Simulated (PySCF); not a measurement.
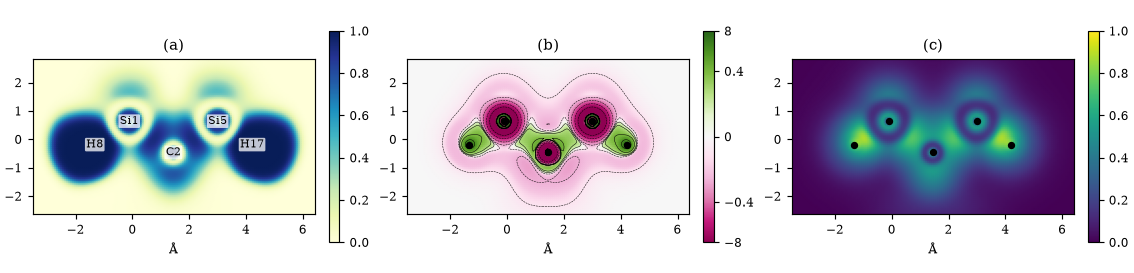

Figure. CH₁₂Si₄, SMILES `[SiH3]C([SiH3])([SiH3])[SiH3]`. Three fields in the plane of Si1, C2, Si5, H8 and H17. (b): green positive, pink negative.

Computed with PySCF, PBE/def2-TZVP, geometry: GFN2-xTB. No frequency check shows the geometry to be a minimum.

**The panels show, in some order, the negative Laplacian of the density (−∇²ρ), electron localisation function (ELF) and localised orbital locator (LOL). Which is which?**

(a) is the electron localisation function (ELF): it runs from 0 to 1 and is close to 1 over wide basins that fill the valence regions. (b) is the negative Laplacian of the density (−∇²ρ): shells alternate in sign around each nucleus and valence concentrations outline the bonding and non-bonding pairs. (c) is the localised orbital locator (LOL): it runs from 0 to 1, peaks where electrons are localised, as in bonds, and fades smoothly outside.

The PySCF run behind this (17 atoms in its input) took 73 s of wall time on one thread of Arm Neoverse V1. The host was shared with other jobs, which can slow a run.
